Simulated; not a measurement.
## Single-point calculation, with input and output: Sn3GeSe

Sn3GeSe (P4mm, 5 atoms in the cell), computed with DFT, PBE, plane waves, PAW, no spin polarisation.

The structure was made by a generator, so it may or may not be a known phase. Figures and captions count atoms from 1; the log counts them from 0 in places.

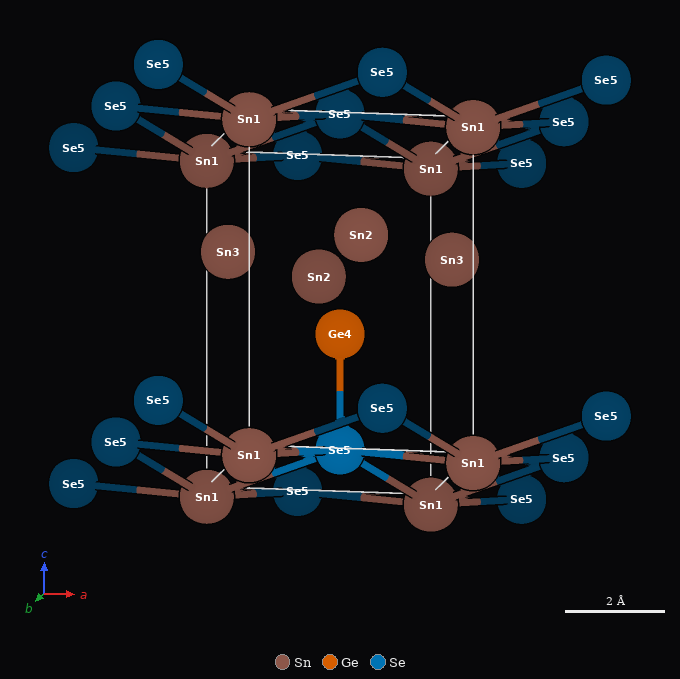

Fig. 1: The structure (ball-and-stick view of the cell of the calculation, seen at an oblique angle; neighbours outside the cell are drawn fainter; atoms are numbered from 1 in the order of the input).

Input file:
```yaml
crystal:
  lattice:
    - [4.6518932972, 0.0, 0.0]
    - [0.0, 4.6518932972, 0.0]
    - [0.0, 0.0, 6.9769618356]
  atoms:
    - { symbol: Sn, position: [0.0, 0.0, 0.9695364797] }
    - { symbol: Sn, position: [0.5, 0.0, 0.6367841365] }
    - { symbol: Sn, position: [0.0, 0.5, 0.6367841365] }
    - { symbol: Ge, position: [0.5, 0.5, 0.4035399968] }
    - { symbol: Se, position: [0.5, 0.5, 1.0590565404] }
basis:
  ecutwfc: 420
kpoints:
  mp_grid: { grid: [3, 3, 3] }
hamiltonian:
  xc: pbe
  pseudopotentials: { kind: paw, source: dft }
scf:
  occupations: { method: gaussian, width: 0.1 }
output:
  forces: true
  eigenvalues: true
  stress: true
```

Hardware: 1 thread of Intel Xeon (Granite Rapids), 32 GiB of memory available, shared host.

Launched with:
```bash
dft run input.yaml --threads 1 --pin off --max-ram 2560MiB --backend cpu --events-out ev --progress --plain --runs-dir out
```

Output:
```
Warning: basis.ecutwfc = 420 eV is below the records' recommended 820 eV, and the density's cutoff is lower with it unless basis.ecutrho_ratio is high enough to keep the records' density cutoff: compare with a run at a higher cutoff
Engine: dft, x86_64-unknown-linux-gnu
Pseudopotentials: kind: paw
Pseudopotential: Sn, paw, valence charge 22, recommended cutoff 640 eV (normal), Sn.paw
Pseudopotential: Ge, paw, valence charge 14, recommended cutoff 820 eV (normal), Ge.paw
Pseudopotential: Se, paw, valence charge 16, recommended cutoff 580 eV (normal), Se.paw
Functional definition: PBE
  parameter kappa = 0.804
  parameter beta = 0.06672455060314922
  exchange = pbe_x(kappa = kappa, mu = beta*pi^2/3)
  correlation = pbe_c(beta = beta)
Crystal: 5 atoms, lattice volume = 150.982 Å³
Basis set: ecut = 420 eV, 2911 PW (Γ), exchange–correlation on 64×64×96 points (8 copies of the dense FFT grid, shifted against one another)
Bands: 58, of which v1, the nominal top of the filled ones, is band 48 counted from 1 (47 counted from 0)
Symmetry: 8 space group operations
Space group: P4mm (ITA 99), of the structure as read, at distance tolerance 5.3e-5 Å
k-points: 6 of 27 (time reversal used)
Non-local potential: Sn, projectors of the file, l = 0: 3, l = 1: 3, l = 2: 3, l = 3: 2
Non-local potential: Ge, projectors of the file, l = 0: 2, l = 1: 2, l = 2: 2, l = 3: 2
Non-local potential: Se, projectors of the file, l = 0: 2, l = 1: 2, l = 2: 3, l = 3: 1
PAW form: soft (Blöchl's): semilocal exchange-correlation on the pseudo side does not see the compensation charge
PAW one-centre angular grid: Sn, 590 points (default); XC on 64 Gauss nodes
PAW one-centre angular grid: Ge, 590 points (default); XC on 64 Gauss nodes
PAW one-centre angular grid: Se, 590 points (default); XC on 64 Gauss nodes
Initial density: superposition of atomic densities (chi_scale 0.1, normalization cell, long waves kept (reshape's long-wave potential 0.22 eV rms))
Initial wavefunctions: pseudopotential atomic-orbital guess
Functional: x = pbe(κ = 0.804, μ = 0.2195149727645171), c = pbe(β = 0.06672455060314922)
SCF iter   1: F=—  HF=-38937.222590 eV  |F-HF|=—  |Δ(HF+E_count)|=         —  Δρ=5.62e-2  dr2=1.60e1  ethr=3.10e-3  ⟨swp⟩=7.2  Hψ=1213  notcnv=0
preconditioner: auto → LDOS  [metal: Δε(μ)=0.126 eV  Ē_g=19.894 eV  σ=0.100 eV  W_gap=0.49  n_scr=36 (ndim 8)  ℏωp=23.8 eV  f_vac=0.095  D(μ)=3.06/eV (n_scr^D=20)  β→1.0]
SCF iter   2: F=—  HF=-38934.659288 eV  |F-HF|=—  |Δ(HF+E_count)|=    2.56e0  Δρ=2.76e-2  dr2=1.40e0  ethr=3.10e-3  ⟨swp⟩=3.7  Hψ=724  notcnv=0  defer=18
SCF iter   3: F=—  HF=-38934.121070 eV  |F-HF|=—  |Δ(HF+E_count)|=   5.38e-1  Δρ=1.71e-2  dr2=1.05e0  ethr=1.46e-3  ⟨swp⟩=4.0  Hψ=705  notcnv=0  defer=10
automatic band count: iteration 3 solves 57 bands in place of 58: the levels show a gap, and the empty bands left out lie too high to hold charge; the band table lists the bands solved (type scf.n_extra_bands for more)
SCF iter   4: F=—  HF=-38933.818224 eV  |F-HF|=—  |Δ(HF+E_count)|=   3.03e-1  Δρ=2.95e-3  dr2=2.80e-2  ethr=1.09e-3  ⟨swp⟩=3.2  Hψ=629  notcnv=0  defer=11
SCF iter   5: F=—  HF=-38933.814272 eV  |F-HF|=—  |Δ(HF+E_count)|=   3.95e-3  Δρ=1.17e-3  dr2=4.49e-3  ethr=2.91e-5  ⟨swp⟩=2.0  Hψ=580  notcnv=0  defer=5
automatic band count: iteration 5 solves 56 bands in place of 57: the levels show a gap, and the empty bands left out lie too high to hold charge; the band table lists the bands solved (type scf.n_extra_bands for more)
SCF iter   6: F=—  HF=-38933.813680 eV  |F-HF|=—  |Δ(HF+E_count)|=   5.92e-4  Δρ=4.76e-4  dr2=7.24e-4  ethr=4.68e-6  ⟨swp⟩=2.0  Hψ=544  notcnv=0  defer=5
SCF iter   7: F=—  HF=-38933.813593 eV  |F-HF|=—  |Δ(HF+E_count)|=   8.62e-5  Δρ=1.49e-4  dr2=5.14e-5  ethr=7.54e-7  ⟨swp⟩=2.0  Hψ=545  notcnv=0  defer=5
SCF iter   8: F=—  HF=-38933.813591 eV  |F-HF|=—  |Δ(HF+E_count)|=   2.21e-6  Δρ=5.39e-5  dr2=5.03e-6  ethr=5.36e-8  ⟨swp⟩=2.3  Hψ=596  notcnv=0  defer=5
SCF iter   9: F=—  HF=-38933.813591 eV  |F-HF|=—  |Δ(HF+E_count)|=   2.89e-8  Δρ=1.36e-5  dr2=2.65e-7  ethr=5.24e-9  ⟨swp⟩=2.0  Hψ=544  notcnv=0  defer=5
SCF iter  10: F=-38933.813591 eV  HF=-38933.813591 eV  |F-HF|=1.29e-8  |Δ(HF+E_count)|=   4.61e-8  Δρ=4.74e-6  dr2=2.97e-8  ethr=1.04e-10  ⟨swp⟩=9.2  Hψ=1547  notcnv=0
SCF 1 converged in 10 iterations: F = -38933.813591 eV  dr2 = 2.97e-8
  greatest PAW one-centre occupation: 1.026 electrons in one spin orbital (limit 2), on the Ge atom at site 3 (counted from 0), in its partial waves of l = 2
```

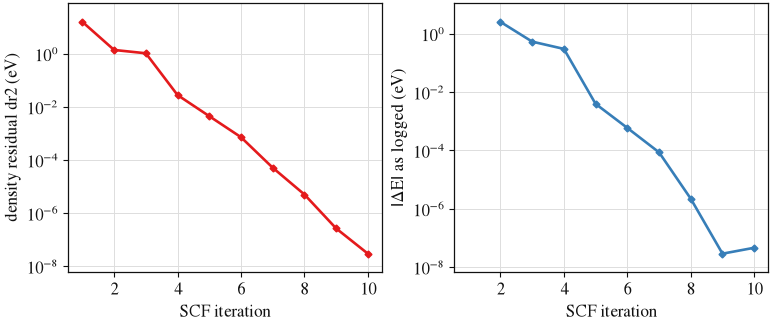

Fig. 2: Convergence of the self-consistent field: density residual dr2 and size of the energy change against the SCF iteration. The residual falls at every step.

```
SCF converged after 10 iterations
Free energy (F): -38933.813591 eV
Harris-Foulkes:  -38933.813591 eV  (|F-HF|=1.29e-8)
Internal energy: -38933.805159 eV  (E = F + TS)
E sigma→0 (E₀):  -38933.809375 eV
Entropy (-TS):   -0.008432 eV (-1.686 meV/atom)
Fermi energy:    9.300083 eV
--- Per-component energies (eV) ---
  E_band       = -2926.549155
  E_kinetic    = 3097.964822
  E_local      = -20791.943753  (includes V_loc(G=0)·N_el)
  E_nonlocal   = -1079.290833
  E_hartree    = 8763.979487
  E_xc         = -1009.747036
  E_vxc        = -1101.394254  (∫ρ·V_xc dr)
  E_paw        = -16150.309308  (= ΣΔE_a)
  E_vpaw       = -579.839539  (= ΣTr[D̂ρ^β])
  E_aug_tail   = -0.000299  (compensation charges beyond the density's cutoff)
  E_ewald      = -11764.458238
  E_smearing   = -0.008432  (= −TS)
  E_closure    = 0.000000  (closes the sum)
  Σ components = -38933.813591   (vs F -38933.813591, Δ=0.00e0)
--- Forces (eV/Å), atoms counted from 1 ---
  atom   1  Sn     0.00000000     0.00000000     0.12355391
  atom   2  Sn     0.00000000     0.00000000    -0.24624201
  atom   3  Sn     0.00000000     0.00000000    -0.24624201
  atom   4  Ge    -0.00000000     0.00000000     0.23165962
  atom   5  Se    -0.00000000     0.00000000     0.13724531
  max |Σ_I F_I| component: 2.52e-5 eV/Å
--- Stress (GPa, compression-positive) ---
       -0.338188       0.000000      -0.000000
        0.000000      -0.338188       0.000000
       -0.000000       0.000000       1.041828
  P = ⅓ Tr σ = 0.1218 GPa (1.218 kbar)
--- Band table (eV; the first three rows and the last of 6) ---
  k-point 0: bands = ["-120.5687", "-120.2096", "-120.2093", "-76.3094", "-76.3094", "-76.2876", "-75.9624", "-75.9624", "-75.9562", "-75.9562", "-75.9148", "-75.9146", "-38.6928", "-38.6505", "-38.6505", "-38.5495", "-38.5462", "-17.8851", "-17.8564", "-17.7946", "-17.7931", "-17.7931", "-12.3983", "-12.3755", "-12.3755", "-12.3691", "-12.3635", "-12.2283", "-12.1567", "-12.0662", "-12.0405", "-12.0405", "-12.0099", "-11.9657", "-11.9657", "-11.9504", "-11.8875", "-3.8873", "-0.9594", "1.2107", "4.1107", "5.1019", "5.9325", "5.9325", "7.3462", "7.7627", "7.7627", "8.8661", "10.1331", "10.1331", "10.9752", "11.6349", "12.4001", "13.1980", "13.1980", "14.1497"]
  k-point 1: bands = ["-120.5695", "-120.2113", "-120.2093", "-76.3097", "-76.3097", "-76.2880", "-75.9627", "-75.9627", "-75.9566", "-75.9566", "-75.9154", "-75.9148", "-38.6925", "-38.6544", "-38.6544", "-38.5500", "-38.5479", "-17.8989", "-17.8921", "-17.8921", "-17.8500", "-17.8375", "-12.4020", "-12.3963", "-12.3963", "-12.3726", "-12.3687", "-12.2409", "-12.1466", "-12.0694", "-12.0477", "-12.0477", "-12.0267", "-12.0040", "-12.0040", "-11.9399", "-11.8917", "-3.8294", "-1.3277", "1.9492", "3.9197", "5.1110", "6.2243", "6.2243", "6.4496", "7.0928", "7.0928", "10.0682", "10.3126", "10.7349", "10.8828", "10.8828", "12.9129", "12.9129", "13.9470", "14.4380"]
  k-point 2: bands = ["-120.5693", "-120.2103", "-120.2097", "-76.3096", "-76.3095", "-76.2880", "-75.9625", "-75.9624", "-75.9564", "-75.9564", "-75.9153", "-75.9149", "-38.6937", "-38.6534", "-38.6525", "-38.5488", "-38.5483", "-17.8885", "-17.8680", "-17.8597", "-17.8541", "-17.8446", "-12.3930", "-12.3862", "-12.3847", "-12.3804", "-12.3684", "-12.1517", "-12.1118", "-12.0434", "-12.0423", "-12.0384", "-12.0280", "-12.0118", "-11.9991", "-11.9907", "-11.9851", "-3.7535", "-0.3948", "1.0990", "2.9035", "3.5447", "6.5199", "6.7147", "7.0824", "8.1485", "8.2343", "9.0794", "9.2999", "10.2508", "10.9105", "12.1298", "12.2045", "12.4129", "12.9303", "13.4484"]
  k-point 5: bands = ["-120.5692", "-120.2101", "-120.2097", "-76.3097", "-76.3093", "-76.2880", "-75.9631", "-75.9617", "-75.9571", "-75.9556", "-75.9151", "-75.9150", "-38.6928", "-38.6535", "-38.6534", "-38.5483", "-38.5481", "-17.8972", "-17.8734", "-17.8571", "-17.8529", "-17.8165", "-12.3894", "-12.3871", "-12.3827", "-12.3809", "-12.3598", "-12.1496", "-12.0897", "-12.0858", "-12.0683", "-12.0473", "-12.0450", "-12.0077", "-11.9918", "-11.9867", "-11.9290", "-3.6254", "-0.0622", "1.7667", "2.5284", "3.2701", "5.3429", "5.5891", "5.9946", "7.3145", "7.9465", "8.9429", "9.6030", "11.4106", "11.6471", "11.8380", "13.1557", "13.7317", "14.0865", "14.3963"]
```

Results in brief:

```json
{"quantity": "outcome", "value": "converged"}
{"quantity": "space group (tolerance 0.01 Å)", "value": "P4mm (99)"}
{"quantity": "electrons treated", "value": "96"}
{"quantity": "free energy", "value": "−38933.8136 eV"}
{"quantity": "Fermi energy", "value": "9.300 eV"}
{"quantity": "gap on the k-point mesh", "value": "none (metallic)"}
{"quantity": "pressure", "value": "0.12 GPa"}
{"quantity": "largest force (length of the vector)", "value": "0.246 eV/Å"}
{"quantity": "wall time", "value": "2.7 s"}
{"quantity": "peak memory", "value": "0.41 GiB"}
```

Notes:

Settings chosen away from the usual ones: hamiltonian.pseudopotentials set to {"kind": "paw", "source": "dft"}; kpoints.mp_grid.grid set to [3, 3, 3] (from [8, 8, 8]). These settings are looser than, or depart from, a standard set-up, so the numbers are not reference values for this system. Warnings of the run: the cutoff is below the recommended one.
